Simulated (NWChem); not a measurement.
Run report: SiNH₃ (charge −1), single-point calculation (part 1 of 2)

SiNH₃, charge −1, multiplicity 2, computed with CISD/pc-1, UHF (NWChem 7.3.0).

The geometry is that of the parent species in another charge or spin state. The geometry comes from this level: GFN2-xTB.

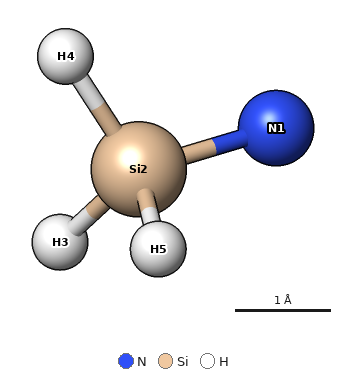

Fig. 1: The structure (ball-and-stick view, seen at a tilt; atoms are numbered from 1 in the order of the input). Bond lengths as drawn: H–Si 1.48 Å and N–Si 1.66 Å.

The input:
```
start geom
title "H3NSi"
memory total 2200 mb
charge -1

geometry units angstroms noautosym nocenter noautoz
 N     -1.536630     0.334330     0.479510
 Si     0.010240    -0.002340    -0.003820
 H      0.064950    -0.313200    -1.445390
 H      0.555100    -1.162980     0.727210
 H      0.906340     1.144190     0.242490
end

basis spherical
 * library pc-1
end

scf
 doublet
 uhf
 thresh 1e-07
 maxiter 80
 noprint "final vectors analysis"
end

tce
 scf
 cisd
 freeze core 6
 maxiter 100
end

task tce energy
```

Hardware: 1 thread of AMD EPYC (Zen 3), 24 GiB of memory available, shared host.

Launched with:
```bash
nwchem geom.nw > geom.out
```

Log:
```
Northwest Computational Chemistry Package (NWChem) 7.3.0
             --------------------------------------------------------

           Job information
           ---------------

    nwchem branch   = 7.3.0
    use scalapack   = T
    input           = geom.nw
    prefix          = geom.
    data base       = ./geom.db
    status          = startup
    nproc           =        1

           Memory information
           ------------------

    heap     =     72089600 doubles =      550.0 Mbytes
    stack    =     72089597 doubles =      550.0 Mbytes
    global   =    144179200 doubles =     1100.0 Mbytes (distinct from heap & stack)
    total    =    288358397 doubles =     2200.0 Mbytes
    verify   = yes
    hardfail = no

           Directory information
           ---------------------

  0 permanent = .
  0 scratch   = .

                                NWChem Input Module
                                -------------------

                                       H3NSi
                                       -----

 Scaling coordinates for geometry "geometry" by  1.889725989
 (inverse scale =  0.529177249)

                             Geometry "geometry" -> ""
                             -------------------------

 Output coordinates in angstroms (scale by  1.889725989 to convert to a.u.)

  No.       Tag          Charge          X              Y              Z
 ---- ---------------- ---------- -------------- -------------- --------------
    1 N                    7.0000    -1.53663000     0.33433000     0.47951000
    2 Si                  14.0000     0.01024000    -0.00234000    -0.00382000
    3 H                    1.0000     0.06495000    -0.31320000    -1.44539000
    4 H                    1.0000     0.55510000    -1.16298000     0.72721000
    5 H                    1.0000     0.90634000     1.14419000     0.24249000

      Atomic Mass
      -----------

      N                 14.003070
      Si                27.976930
      H                  1.007825

 Effective nuclear repulsion energy (a.u.)      51.3550445646

            Nuclear Dipole moment (a.u.)
            ----------------------------
        X                 Y               Z
 ---------------- ---------------- ----------------
   -17.1712975514     3.7332670740     5.3430112601

            XYZ format geometry
            -------------------
     5
 geometry
 N                    -1.53663000     0.33433000     0.47951000
 Si                    0.01024000    -0.00234000    -0.00382000
 H                     0.06495000    -0.31320000    -1.44539000
 H                     0.55510000    -1.16298000     0.72721000
 H                     0.90634000     1.14419000     0.24249000

 ==============================================================================
                                internuclear distances
 ------------------------------------------------------------------------------
       center one      |      center two      | atomic units |  angstroms
 ------------------------------------------------------------------------------
    2 Si               |   1 N                |     3.12792  |     1.65522
    3 H                |   2 Si               |     2.78871  |     1.47572
    4 H                |   2 Si               |     2.78910  |     1.47593
    5 H                |   2 Si               |     2.78899  |     1.47587
 ------------------------------------------------------------------------------
                         number of included internuclear distances:          4
 ==============================================================================

 ==============================================================================
                                 internuclear angles
 ------------------------------------------------------------------------------
        center 1       |       center 2       |       center 3       |  degrees
 ------------------------------------------------------------------------------
    1 N                |   2 Si               |   3 H                |   111.27
    1 N                |   2 Si               |   4 H                |   111.12
    1 N                |   2 Si               |   5 H                |   111.14
    3 H                |   2 Si               |   4 H                |   107.73
    3 H                |   2 Si               |   5 H                |   107.71
    4 H                |   2 Si               |   5 H                |   107.70
 ------------------------------------------------------------------------------
                            number of included internuclear angles:          6
 ==============================================================================

 Summary of "ao basis" -> "" (spherical)
 ------------------------------------------------------------------------------
       Tag                 Description            Shells   Functions and Types
 ---------------- ------------------------------  ------  ---------------------
 *                            pc-1                    on all atoms

 **** WARNING Zero Coefficient **** on atom "               N"
 angular momentum value: 0  standard basis set name: "pc-1"
 input line that generated warning:
   106:       0.174220E+04           0.546030E-02           0.000000E+00

 **** WARNING Zero Coefficient **** on atom "               N"
 angular momentum value: 0  standard basis set name: "pc-1"
 input line that generated warning:
   111:       0.786730E+00           0.000000E+00           0.526600E+00

 **** WARNING Zero Coefficient **** on atom "              Si"
 angular momentum value: 0  standard basis set name: "pc-1"
 input line that generated warning:
   257:       0.412630E+05           0.609480E-03           0.000000E+00           0.000000E+00

 **** WARNING Zero Coefficient **** on atom "              Si"
 angular momentum value: 0  standard basis set name: "pc-1"
 input line that generated warning:
   257:       0.412630E+05           0.609480E-03           0.000000E+00           0.000000E+00

 **** WARNING Zero Coefficient **** on atom "              Si"
 angular momentum value: 0  standard basis set name: "pc-1"
 input line that generated warning:
   258:       0.618960E+04           0.470400E-02          -0.224590E-04           0.000000E+00

 **** WARNING Zero Coefficient **** on atom "              Si"
 angular momentum value: 0  standard basis set name: "pc-1"
 input line that generated warning:
   265:       0.149330E+01           0.000000E+00           0.638240E+00          -0.213820E+00

 **** WARNING Zero Coefficient **** on atom "              Si"
 angular momentum value: 0  standard basis set name: "pc-1"
 input line that generated warning:
   266:       0.271740E+00           0.000000E+00           0.000000E+00           0.612630E+00

 **** WARNING Zero Coefficient **** on atom "              Si"
 angular momentum value: 0  standard basis set name: "pc-1"
 input line that generated warning:
   266:       0.271740E+00           0.000000E+00           0.000000E+00           0.612630E+00

 **** WARNING Zero Coefficient **** on atom "              Si"
 angular momentum value: 1  standard basis set name: "pc-1"
 input line that generated warning:
   270:       0.310730E+03           0.411980E-02           0.000000E+00

 **** WARNING Zero Coefficient **** on atom "              Si"
 angular momentum value: 1  standard basis set name: "pc-1"
 input line that generated warning:
   276:       0.292810E+00           0.000000E+00           0.535710E+00

                      Basis "ao basis" -> "ao basis" (spherical)
                      -----
  [basis functions not shown]

 Summary of "ao basis" -> "ao basis" (spherical)
 ------------------------------------------------------------------------------
       Tag                 Description            Shells   Functions and Types
 ---------------- ------------------------------  ------  ---------------------
 N                            pc-1                   6       14   3s2p1d
 Si                           pc-1                   8       18   4s3p1d
 H                            pc-1                   3        5   2s1p

                                 NWChem SCF Module
                                 -----------------

                                       H3NSi

  ao basis        = "ao basis"
  functions       =    47
  atoms           =     5
  alpha electrons =    13
  beta  electrons =    12
  charge          =  -1.00
  wavefunction    = UHF
  input vectors   = atomic
  output vectors  = ./geom.movecs
  use symmetry    = F
  symmetry adapt  = F

 Summary of "ao basis" -> "ao basis" (spherical)
 ------------------------------------------------------------------------------
       Tag                 Description            Shells   Functions and Types
 ---------------- ------------------------------  ------  ---------------------
 N                            pc-1                   6       14   3s2p1d
 Si                           pc-1                   8       18   4s3p1d
 H                            pc-1                   3        5   2s1p

 Forming initial guess at       0.0s

      Superposition of Atomic Density Guess
      -------------------------------------

 Sum of atomic energies:        -344.59951949

 Renormalizing density from      24.00 to     25

      Non-variational initial energy
      ------------------------------

 Total energy =    -353.526424
 1-e energy   =    -601.610620
 2-e energy   =     196.729151
 HOMO         =       0.087072
 LUMO         =       0.348671

 Starting SCF solution at       0.3s

 ----------------------------------------------
         Quadratically convergent UHF

 Convergence threshold     :          1.000E-07
 Maximum no. of iterations :           80
 Integral*density screening:          1.000E-09
 ----------------------------------------------

              iter       energy          gnorm     gmax       time
             ----- ------------------- --------- --------- --------
                 1     -344.8686100167  1.05D+00  1.94D-01      0.6
                 2     -345.0031792333  2.34D-01  4.87D-02      0.9
                 3     -345.0147925622  1.39D-02  5.64D-03      2.0
                 4     -345.0149043257  1.43D-04  8.14D-05      4.0
  ga_iter_lsolve: convergence stagnant ... aborting solve
                 5     -345.0149043403  3.62D-07  2.43D-07      7.4
  ga_iter_lsolve: convergence stagnant ... aborting solve

 Disabled NR: increased maxiter to  90
```

Cost: the NWChem run behind this (5 atoms in its input) needed 26 s (wall time) on one thread of AMD EPYC 7B13 (Zen 3). The machine was shared with other jobs.
